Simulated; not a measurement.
# C on Pt(100): change of the work function, part 2 of 4

Wanted: Δφ(θ) for C/Pt(100), starting from the hollow site.

Plane-wave DFT, PBE, built-in PAW.

So far, work function, upper face (eV): step 2 (the clean slab) 5.66.

## (3) Adsorbate added, k-mesh 4×4×1, coverage 0.111 ML

System of this step: Pt36C (C/Pt(100)). The cell holds 37 atoms: 36 Pt and 1 C. Its edges and angles: a = 8.316 Å, b = 8.316 Å, c = 24.901 Å, α = 90.0°, β = 90.0°, γ = 90.0°. Vacuum lies along c.

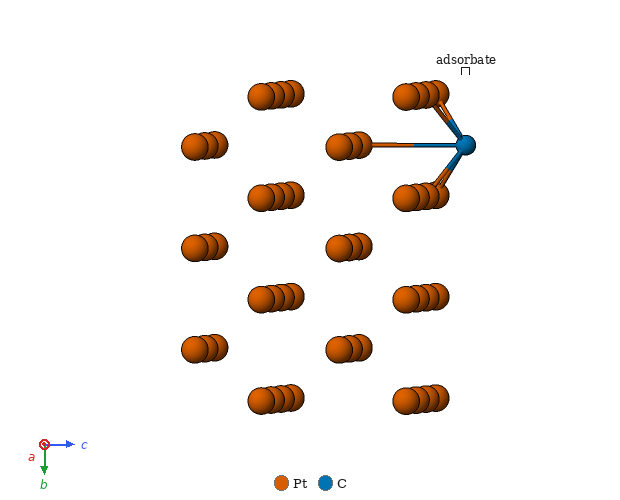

The cell of this step (platinum orange, carbon blue). Bonds to atoms that aren't drawn are left out. Some periodic images of atoms are drawn too.

The clean slab as it ended is repeated in the plane and the adsorbate is set on one face; the cell's size fixes the coverage, and the k-mesh shrinks with it to keep the sampling density about even. Adsorbate and upper layers relax, since the dipole depends on the height.

input.yaml reads:

```yaml
crystal:
  lattice:
    - [8.3155757469, 0.0, 0.0]
    - [0.0, 8.3155757469, 0.0]
    - [0.0, 0.0, 24.9010472371]
  atoms:
    - { symbol: Pt, position: [0.1666666667, 0.1666666667, 0.3614305822] }
    - { symbol: Pt, position: [0.0, 0.0, 0.4401421312] }
    - { symbol: Pt, position: [0.1666666667, 0.1666666667, 0.5206631727] }
    - { symbol: Pt, position: [0.0, 0.0, 0.5999142823] }
    - { symbol: Pt, position: [0.1666666667, 0.5, 0.3614305822] }
    - { symbol: Pt, position: [0.0, 0.3333333333, 0.4401421312] }
    - { symbol: Pt, position: [0.1666666667, 0.5, 0.5206631727] }
    - { symbol: Pt, position: [0.0, 0.3333333333, 0.5999142823] }
    - { symbol: Pt, position: [0.1666666667, 0.8333333333, 0.3614305822] }
    - { symbol: Pt, position: [0.0, 0.6666666667, 0.4401421312] }
    - { symbol: Pt, position: [0.1666666667, 0.8333333333, 0.5206631727] }
    - { symbol: Pt, position: [0.0, 0.6666666667, 0.5999142823] }
    - { symbol: Pt, position: [0.5, 0.1666666667, 0.3614305822] }
    - { symbol: Pt, position: [0.3333333333, 0.0, 0.4401421312] }
    - { symbol: Pt, position: [0.5, 0.1666666667, 0.5206631727] }
    - { symbol: Pt, position: [0.3333333333, 0.0, 0.5999142823] }
    - { symbol: Pt, position: [0.5, 0.5, 0.3614305822] }
    - { symbol: Pt, position: [0.3333333333, 0.3333333333, 0.4401421312] }
    - { symbol: Pt, position: [0.5, 0.5, 0.5206631727] }
    - { symbol: Pt, position: [0.3333333333, 0.3333333333, 0.5999142823] }
    - { symbol: Pt, position: [0.5, 0.8333333333, 0.3614305822] }
    - { symbol: Pt, position: [0.3333333333, 0.6666666667, 0.4401421312] }
    - { symbol: Pt, position: [0.5, 0.8333333333, 0.5206631727] }
    - { symbol: Pt, position: [0.3333333333, 0.6666666667, 0.5999142823] }
    - { symbol: Pt, position: [0.8333333333, 0.1666666667, 0.3614305822] }
    - { symbol: Pt, position: [0.6666666667, 0.0, 0.4401421312] }
    - { symbol: Pt, position: [0.8333333333, 0.1666666667, 0.5206631727] }
    - { symbol: Pt, position: [0.6666666667, 0.0, 0.5999142823] }
    - { symbol: Pt, position: [0.8333333333, 0.5, 0.3614305822] }
    - { symbol: Pt, position: [0.6666666667, 0.3333333333, 0.4401421312] }
    - { symbol: Pt, position: [0.8333333333, 0.5, 0.5206631727] }
    - { symbol: Pt, position: [0.6666666667, 0.3333333333, 0.5999142823] }
    - { symbol: Pt, position: [0.8333333333, 0.8333333333, 0.3614305822] }
    - { symbol: Pt, position: [0.6666666667, 0.6666666667, 0.4401421312] }
    - { symbol: Pt, position: [0.8333333333, 0.8333333333, 0.5206631727] }
    - { symbol: Pt, position: [0.6666666667, 0.6666666667, 0.5999142823] }
    - { symbol: C, position: [0.1666666667, 0.1666666667, 0.6385694178] }
kpoints:
  mp_grid: { grid: [4, 4, 1] }
hamiltonian:
  xc: pbe
scf:
  occupations: { method: fermi_dirac, width: 0.1 }
  convergence: { dr2_threshold: 1.0e-08 }
efield:
  axis: 3
  dipole_correction: true
  ramp_position: 0.97
  ramp_width: 0.06
relax:
  f_tol: 0.02
  max_steps: 60
  constraints:
    - { sites: [0, 1, 4, 5, 8, 9, 12, 13, 16, 17, 20, 21, 24, 25, 28, 29, 32, 33] }
output:
  write_potential: true
  write_density: true
  volumetric_format: npy
```

On the command line:

```bash
> dft run input.yaml --threads 4 --pin off --max-ram 16384MiB --backend cpu --events-out ev --progress --plain --runs-dir out
```

Numbers of over 12 decimals in the logs are rounded to 6 here.

The program printed:

```text
[...]
Crystal: 37 atoms, lattice volume = 1721.878 Å³
Basis set: ecut = 420 eV, 33507 PW (Γ), exchange–correlation on 120×120×360 points (8 copies of the dense FFT grid, shifted against one another)
Bands: 392, of which v1, the nominal top of the filled ones, is band 326 counted from 1 (325 counted from 0)
Symmetry: 8 space group operations
[...]
k-points: 6 of 16
[...]
SCF iter   1: F=—  HF=-451064.241652 eV  |F-HF|=—  |Δ(HF+E_count)|=         —  Δρ=7.79e-3  dr2=7.14e0  ethr=1.77e-3  p=-0.071 e·Å  D=-7.46e-3 V/Å  ΔV_dip=0.19 eV  dr2_dipole=3.00e-1  V_vac-E_F(+/−)=5.36/5.17 eV  ⟨swp⟩=7.0  Hψ=9608  notcnv=0  defer=140
[...]
SCF iter  12: F=-451063.935995 eV  HF=-451063.935995 eV  |F-HF|=8.07e-8  |Δ(HF+E_count)|=   2.62e-7  Δρ=5.59e-7  dr2=9.11e-9  ethr=1.53e-12  p=-0.025 e·Å  D=-2.63e-3 V/Å  ΔV_dip=0.07 eV  dr2_dipole=1.07e-10  V_vac-E_F(+/−)=5.72/5.66 eV  ⟨swp⟩=8.0  Hψ=16051  notcnv=0
SCF 1 converged in 12 iterations: F = -451063.935995 eV  dr2 = 9.11e-9
[...]
relax step   1: F+E_penalty+E_count = -451063.93599484 eV  Δ(F+E_penalty+E_count) = +0.000e0 eV  max|allowed force component| = 2.443e0 eV/Å  Δτ_max = 0.0000 Å  (12 SCF iters, accepted)
[...]
SCF iter  13: F=-451064.511498 eV  HF=-451064.511498 eV  |F-HF|=1.79e-8  |Δ(HF+E_count)|=   2.96e-8  Δρ=2.60e-7  dr2=3.30e-9  ethr=1.53e-12  p=-0.022 e·Å  D=-2.35e-3 V/Å  ΔV_dip=0.06 eV  dr2_dipole=2.43e-12  V_vac-E_F(+/−)=5.72/5.66 eV  ⟨swp⟩=9.0  Hψ=14544  notcnv=0
SCF 2 converged in 13 iterations: F = -451064.511498 eV  dr2 = 3.30e-9
[...]
relax step   2: F+E_penalty+E_count = -451064.51149788 eV  Δ(F+E_penalty+E_count) = -5.755e-1 eV  max|allowed force component| = 1.547e0 eV/Å  Δτ_max = 0.1696 Å  (13 SCF iters, accepted)
SCF iter   1: F=—  HF=-451064.743572 eV  |F-HF|=—  |Δ(HF+E_count)|=         —  Δρ=3.64e-3  dr2=1.94e-1  ethr=4.66e-4  p=-0.022 e·Å  D=-2.35e-3 V/Å  ΔV_dip=0.06 eV  dr2_dipole=2.23e-2  V_vac-E_F(+/−)=5.72/5.66 eV  ⟨swp⟩=4.3  Hψ=5856  notcnv=0  defer=188
[...]
SCF iter  12: F=-451064.712245 eV  HF=-451064.712245 eV  |F-HF|=1.90e-8  |Δ(HF+E_count)|=   2.85e-8  Δρ=2.54e-7  dr2=2.61e-9  ethr=1.53e-12  p=-0.011 e·Å  D=-1.16e-3 V/Å  ΔV_dip=0.03 eV  dr2_dipole=2.72e-11  V_vac-E_F(+/−)=5.69/5.66 eV  ⟨swp⟩=8.8  Hψ=14156  notcnv=0
SCF 3 converged in 12 iterations: F = -451064.712245 eV  dr2 = 2.61e-9
[...]
relax step   3: F+E_penalty+E_count = -451064.71224501 eV  Δ(F+E_penalty+E_count) = -2.007e-1 eV  max|allowed force component| = 2.458e-1 eV/Å  Δτ_max = 0.1948 Å  (12 SCF iters, accepted)
[...]
relax step   4: F+E_penalty+E_count = -451064.75219716 eV  Δ(F+E_penalty+E_count) = -3.995e-2 eV  max|allowed force component| = 1.189e-1 eV/Å  Δτ_max = 0.1223 Å  (11 SCF iters, accepted)
[...]
relax step   5: F+E_penalty+E_count = -451064.76504217 eV  Δ(F+E_penalty+E_count) = -1.285e-2 eV  max|allowed force component| = 8.751e-2 eV/Å  Δτ_max = 0.0756 Å  (11 SCF iters, accepted)
[...]
relax step   6: F+E_penalty+E_count = -451064.77142360 eV  Δ(F+E_penalty+E_count) = -6.381e-3 eV  max|allowed force component| = 1.075e-1 eV/Å  Δτ_max = 0.0688 Å  (10 SCF iters, accepted)
[...]
relax step   7: F+E_penalty+E_count = -451064.78487298 eV  Δ(F+E_penalty+E_count) = -1.345e-2 eV  max|allowed force component| = 7.884e-2 eV/Å  Δτ_max = 0.1954 Å  (12 SCF iters, accepted)
[...]
relax step   8: F+E_penalty+E_count = -451064.78763043 eV  Δ(F+E_penalty+E_count) = -2.757e-3 eV  max|allowed force component| = 2.895e-2 eV/Å  Δτ_max = 0.0303 Å  (10 SCF iters, accepted)
[...]
relax step   9: F+E_penalty+E_count = -451064.78758389 eV  Δ(F+E_penalty+E_count) = +4.655e-5 eV  max|allowed force component| = 2.204e-2 eV/Å  Δτ_max = 0.0108 Å  (9 SCF iters, rejected (line search))
SCF iter   1: F=—  HF=-451064.789218 eV  |F-HF|=—  |Δ(HF+E_count)|=         —  Δρ=1.70e-4  dr2=4.67e-4  ethr=9.03e-7  p=-0.011 e·Å  D=-1.15e-3 V/Å  ΔV_dip=0.03 eV  dr2_dipole=3.82e-5  V_vac-E_F(+/−)=5.69/5.66 eV  ⟨swp⟩=2.5  Hψ=3940  notcnv=0  defer=195
[...]
SCF iter   8: F=-451064.787780 eV  HF=-451064.787780 eV  |F-HF|=1.99e-8  |Δ(HF+E_count)|=   4.62e-8  Δρ=2.82e-7  dr2=2.93e-9  ethr=1.53e-12  p=-0.011 e·Å  D=-1.18e-3 V/Å  ΔV_dip=0.03 eV  dr2_dipole=7.30e-11  V_vac-E_F(+/−)=5.69/5.66 eV  ⟨swp⟩=9.2  Hψ=14696  notcnv=0
SCF 10 converged in 8 iterations: F = -451064.787780 eV  dr2 = 2.93e-9
relax step  10: F+E_penalty+E_count = -451064.78778004 eV  Δ(F+E_penalty+E_count) = -1.496e-4 eV  max|allowed force component| = 5.688e-3 eV/Å  Δτ_max = 0.0051 Å  (8 SCF iters, accepted)
NSCF: frozen V_eff on 6 k-points
[...]
SCF converged after 8 iterations
Free energy (F): -451064.787780 eV
[...]
Internal energy: -451062.820667 eV  (E = F + TS)
E sigma→0 (E₀):  -451063.804223 eV
Entropy (-TS):   -1.967113 eV (-53.165 meV/atom)
Fermi energy:    3.517046 eV
Dipole field:    D = -0.001177 V/Å  (p = -0.011197 e·Å, saw-weighted, corrected)
Work function:   Φ+ = 5.6915 eV   Φ− = 5.6622 eV
[...]
--- Forces (eV/Å), atoms counted from 1 ---
  atom   1  Pt     0.00000000     0.00000000    -0.06554031
  atom   2  Pt    -0.01610561    -0.01610561     0.08621360
  atom   3  Pt     0.00000000     0.00000000     0.00100803
  atom   4  Pt     0.00292427     0.00292427    -0.00029088
  atom   5  Pt     0.00000000    -0.00663881    -0.07920767
  atom   6  Pt    -0.01610561     0.01610561     0.08621360
  atom   7  Pt     0.00000000    -0.00030053    -0.00199133
  atom   8  Pt     0.00292427    -0.00292427    -0.00029088
  atom   9  Pt     0.00000000     0.00663881    -0.07920767
  atom  10  Pt    -0.10243527     0.00000000     0.07681192
  atom  11  Pt     0.00000000     0.00030053    -0.00199133
  atom  12  Pt    -0.00056977     0.00000000     0.00094602
  atom  13  Pt    -0.00663881     0.00000000    -0.07920767
  atom  14  Pt     0.01610561    -0.01610561     0.08621360
  atom  15  Pt    -0.00030053     0.00000000    -0.00199133
  atom  16  Pt    -0.00292427     0.00292427    -0.00029088
  atom  17  Pt     0.01423571     0.01423571    -0.08201701
  atom  18  Pt     0.01610561     0.01610561     0.08621360
  atom  19  Pt    -0.00027736    -0.00027736    -0.00161026
  atom  20  Pt    -0.00292427    -0.00292427    -0.00029088
  atom  21  Pt     0.01423571    -0.01423571    -0.08201701
  atom  22  Pt     0.10243527     0.00000000     0.07681192
  atom  23  Pt    -0.00027736     0.00027736    -0.00161026
  atom  24  Pt     0.00056977     0.00000000     0.00094602
  atom  25  Pt     0.00663881     0.00000000    -0.07920767
  atom  26  Pt     0.00000000    -0.10243527     0.07681192
  atom  27  Pt     0.00030053     0.00000000    -0.00199133
  atom  28  Pt     0.00000000    -0.00056977     0.00094602
  atom  29  Pt    -0.01423571     0.01423571    -0.08201701
  atom  30  Pt     0.00000000     0.10243527     0.07681192
  atom  31  Pt     0.00027736    -0.00027736    -0.00161026
  atom  32  Pt     0.00000000     0.00056977     0.00094602
  atom  33  Pt    -0.01423571    -0.01423571    -0.08201701
  atom  34  Pt    -0.00000000     0.00000000     0.07446873
  atom  35  Pt     0.00027736     0.00027736    -0.00161026
  atom  36  Pt     0.00000000     0.00000000     0.00033513
  atom  37  C      0.00000000     0.00000000    -0.00568797
  max |Σ_I F_I| component: 1.18e-6 eV/Å
--- Band table (eV; the first three rows and the last of 6) ---
  k-point 0: bands = [... 322 lower, 3.1551, 3.2764, 3.3425, 3.3687, 3.3687, 3.4363, 3.4764, 3.5203, ... 62 higher]
  k-point 1: bands = [... 322 lower, 3.3628, 3.4099, 3.4753, 3.4803, 3.4881, 3.4929, 3.5148, 3.5274, ... 62 higher]
  k-point 2: bands = [... 322 lower, 3.3866, 3.4200, 3.4652, 3.4885, 3.4997, 3.5029, 3.5887, 3.6050, ... 62 higher]
  k-point 5: bands = [... 322 lower, 3.4909, 3.5551, 3.6001, 3.6001, 3.6646, 3.6710, 3.8683, 4.0339, ... 62 higher]
--- Relaxed structure (10 steps of the walk, 9 accepted, 0 SCFs on fresh bases) ---
  F+E_penalty+E_count = -451064.78778004 eV   max|allowed force component| = 5.688e-3 eV/Å
  atoms:
    - { symbol: Pt, position: [0.166667, 0.166667, 0.3614305822] }
    - { symbol: Pt, position: [1.6666659794015235e-11, 1.6666659794015235e-11, 0.4401421312] }
    - { symbol: Pt, position: [0.166667, 0.166667, 0.521433] }
    - { symbol: Pt, position: [-0.00567089, -0.00567089, 0.605640] }
    - { symbol: Pt, position: [0.166667, 0.500000, 0.3614305822] }
    - { symbol: Pt, position: [1.6666659794015235e-11, 0.333333, 0.4401421312] }
    - { symbol: Pt, position: [0.166667, 0.500189, 0.520645] }
    - { symbol: Pt, position: [-0.00567089, 0.339004, 0.605640] }
    - { symbol: Pt, position: [0.166667, 0.833333, 0.3614305822] }
    - { symbol: Pt, position: [1.6666659794015235e-11, 0.666667, 0.4401421312] }
    - { symbol: Pt, position: [0.166667, 0.833144, 0.520645] }
    - { symbol: Pt, position: [0.0006834, 0.666667, 0.600818] }
    - { symbol: Pt, position: [0.500000, 0.166667, 0.3614305822] }
    - { symbol: Pt, position: [0.333333, 1.6666659794015235e-11, 0.4401421312] }
    - { symbol: Pt, position: [0.500189, 0.166667, 0.520645] }
    - { symbol: Pt, position: [0.339004, -0.00567089, 0.605640] }
    - { symbol: Pt, position: [0.500000, 0.500000, 0.3614305822] }
    - { symbol: Pt, position: [0.333333, 0.333333, 0.4401421312] }
    - { symbol: Pt, position: [0.499079, 0.499079, 0.521280] }
    - { symbol: Pt, position: [0.339004, 0.339004, 0.605640] }
    - { symbol: Pt, position: [0.500000, 0.833333, 0.3614305822] }
    - { symbol: Pt, position: [0.333333, 0.666667, 0.4401421312] }
    - { symbol: Pt, position: [0.499079, 0.834255, 0.521280] }
    - { symbol: Pt, position: [0.332650, 0.666667, 0.600818] }
    - { symbol: Pt, position: [0.833333, 0.166667, 0.3614305822] }
    - { symbol: Pt, position: [0.666667, 1.6666659794015235e-11, 0.4401421312] }
    - { symbol: Pt, position: [0.833144, 0.166667, 0.520645] }
    - { symbol: Pt, position: [0.666667, 0.0006834, 0.600818] }
    - { symbol: Pt, position: [0.833333, 0.500000, 0.3614305822] }
    - { symbol: Pt, position: [0.666667, 0.333333, 0.4401421312] }
    - { symbol: Pt, position: [0.834255, 0.499079, 0.521280] }
    - { symbol: Pt, position: [0.666667, 0.332650, 0.600818] }
    - { symbol: Pt, position: [0.833333, 0.833333, 0.3614305822] }
    - { symbol: Pt, position: [0.666667, 0.666667, 0.4401421312] }
    - { symbol: Pt, position: [0.834255, 0.834255, 0.521280] }
    - { symbol: Pt, position: [0.666667, 0.666667, 0.600232] }
    - { symbol: C, position: [0.166667, 0.166667, 0.609324] }
```

Wall time 48 min (4 threads of Arm Neoverse N1, shared host); peak memory 12 GiB; 3.1 h of CPU time.

Relaxation path:

| step | energy less that of the first step (eV) | largest force component (eV/Å) |
| --- | --- | --- |
| 1 | 0.0000 | 2.4427 |
| 2 | -0.5755 | 1.5467 |
| 3 | -0.7762 | 0.2458 |
| 4 | -0.8162 | 0.1189 |
| 5 | -0.8290 | 0.0875 |
| 6 | -0.8354 | 0.1075 |
| 7 | -0.8489 | 0.0788 |
| 8 | -0.8516 | 0.0290 |
| 9 | -0.8516 | 0.0220 |
| 10 | -0.8518 | 0.0057 |

Relaxation step 9 was tried and not accepted.

The run keeps the 8 symmetry operations that it works with, so distortions that break them were not tested.

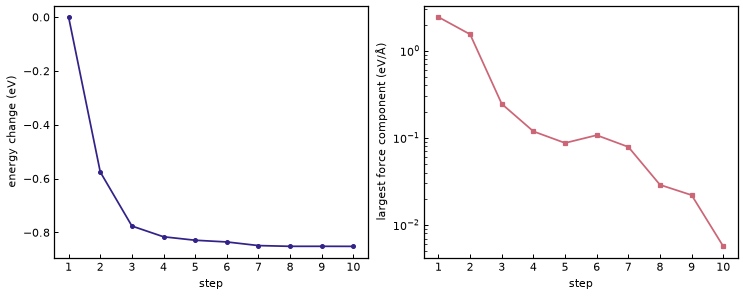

Energy and largest force along the relaxation.

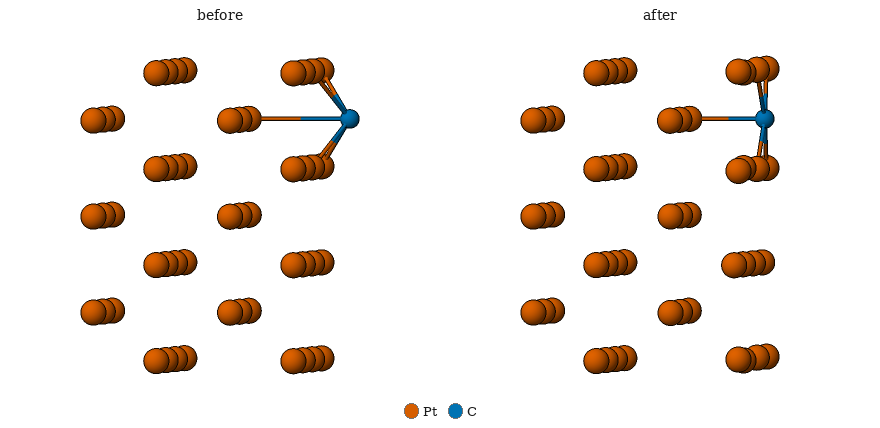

Before and after, at one scale. Bonds to atoms that aren't drawn are left out.

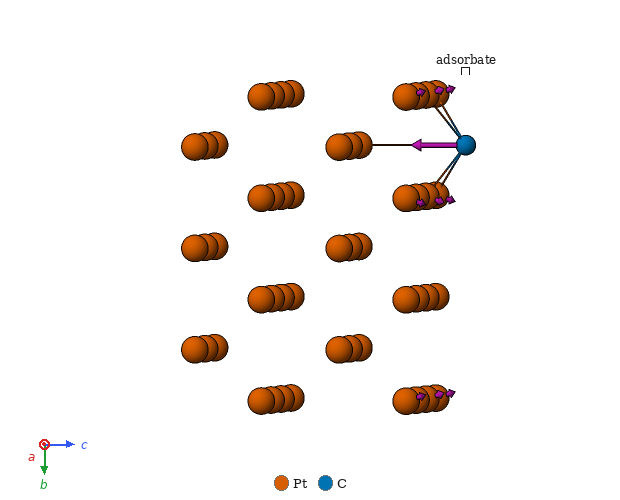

Displacements in the relaxation, exaggerated; the longest in the cell stands for 0.73 Å. Bonds to atoms that aren't drawn are left out. Some periodic images of atoms are drawn too.

The atoms that moved most (Å):

| atom | dx | dy | dz | length |
| --- | --- | --- | --- | --- |
| C37 | 0.000 | 0.000 | -0.728 | 0.728 |
| Pt4 | -0.047 | -0.047 | 0.143 | 0.157 |
| Pt16 | 0.047 | -0.047 | 0.143 | 0.157 |
| Pt8 | -0.047 | 0.047 | 0.143 | 0.157 |
| Pt20 | 0.047 | 0.047 | 0.143 | 0.157 |
| Pt24 | -0.006 | 0.000 | 0.023 | 0.023 |
| Pt32 | 0.000 | -0.006 | 0.023 | 0.023 |
| Pt28 | 0.000 | 0.006 | 0.023 | 0.023 |

The relaxed structure:

```cif
data_structure
_symmetry_space_group_name_H-M 'P 1'
_symmetry_Int_Tables_number 1
_cell_length_a 8.3156
_cell_length_b 8.3156
_cell_length_c 24.9010
_cell_angle_alpha 90.000
_cell_angle_beta 90.000
_cell_angle_gamma 90.000
_cell_volume 1721.88
loop_
_atom_site_label
_atom_site_type_symbol
_atom_site_fract_x
_atom_site_fract_y
_atom_site_fract_z
_atom_site_occupancy
Pt1 Pt 0.16667 0.16667 0.36143 1
Pt2 Pt 0.00000 0.00000 0.44014 1
Pt3 Pt 0.16667 0.16667 0.52143 1
Pt4 Pt 0.99433 0.99433 0.60564 1
Pt5 Pt 0.16667 0.50000 0.36143 1
Pt6 Pt 0.00000 0.33333 0.44014 1
Pt7 Pt 0.16667 0.50019 0.52065 1
Pt8 Pt 0.99433 0.33900 0.60564 1
Pt9 Pt 0.16667 0.83333 0.36143 1
Pt10 Pt 0.00000 0.66667 0.44014 1
Pt11 Pt 0.16667 0.83314 0.52065 1
Pt12 Pt 0.00068 0.66667 0.60082 1
Pt13 Pt 0.50000 0.16667 0.36143 1
Pt14 Pt 0.33333 0.00000 0.44014 1
Pt15 Pt 0.50019 0.16667 0.52065 1
Pt16 Pt 0.33900 0.99433 0.60564 1
Pt17 Pt 0.50000 0.50000 0.36143 1
Pt18 Pt 0.33333 0.33333 0.44014 1
Pt19 Pt 0.49908 0.49908 0.52128 1
Pt20 Pt 0.33900 0.33900 0.60564 1
Pt21 Pt 0.50000 0.83333 0.36143 1
Pt22 Pt 0.33333 0.66667 0.44014 1
Pt23 Pt 0.49908 0.83425 0.52128 1
Pt24 Pt 0.33265 0.66667 0.60082 1
Pt25 Pt 0.83333 0.16667 0.36143 1
Pt26 Pt 0.66667 0.00000 0.44014 1
Pt27 Pt 0.83314 0.16667 0.52065 1
Pt28 Pt 0.66667 0.00068 0.60082 1
Pt29 Pt 0.83333 0.50000 0.36143 1
Pt30 Pt 0.66667 0.33333 0.44014 1
Pt31 Pt 0.83425 0.49908 0.52128 1
Pt32 Pt 0.66667 0.33265 0.60082 1
Pt33 Pt 0.83333 0.83333 0.36143 1
Pt34 Pt 0.66667 0.66667 0.44014 1
Pt35 Pt 0.83425 0.83425 0.52128 1
Pt36 Pt 0.66667 0.66667 0.60023 1
C37 C 0.16667 0.16667 0.60932 1
```

This step gave:

```yaml
energy_at_zero_smearing: -451063.8042 eV
work_function_upper_face: 5.691 eV
work_function_lower_face: 5.662 eV
dipole_along_the_normal: -0.01120 e·Å
step_between_the_vacuum_levels: 0.02930 eV
```

Running mean over 1.96 Å of the planar mean; the ramp of the sawtooth is left out. Electron's electrostatic potential energy less the Fermi level against z:

| z (Å) | electron's electrostatic potential energy less the Fermi level (eV) |
| --- | --- |
| 4 | 5.66 |
| 6 | 5.62 |
| 8 | -3.03 |
| 10 | -12.0 |
| 12 | -11.6 |
| 14 | -11.3 |
| 16 | -3.63 |
| 18 | 5.65 |
| 20 | 5.69 |

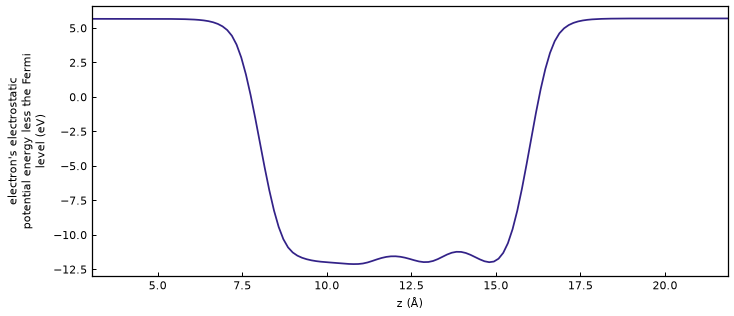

Electron's electrostatic potential energy less the Fermi level, plotted against z.

The relaxation took 10 steps and lowered the energy by 0.85 eV; the largest force on the free atoms ends at 0.0057 eV/Å.

The covered face has 5.69 eV, +0.04 eV against the clean one; the bare back face has moved by +0.01 eV, a measure of how thin the slab is. The added atoms end 0.1 Å over the highest substrate atom on average, so this is no overlayer any more.

(Continued in part 3 of 4.)

[Logs are printed without paths, hosts, clocks, repeated set-up lines and the standing remarks that a program may print on its own settings, such as how far it seeks lower states.]

[Hosts, paths, dates, database ids (printed as entryN), source tags and the programs' standing remarks are cut or masked in the printed files.]

[Maps of the electrostatic potential energy from the program leave out the sawtooth potential of an applied field or a dipole correction, so their vacuum need not be flat; planar profiles and work functions include it.]
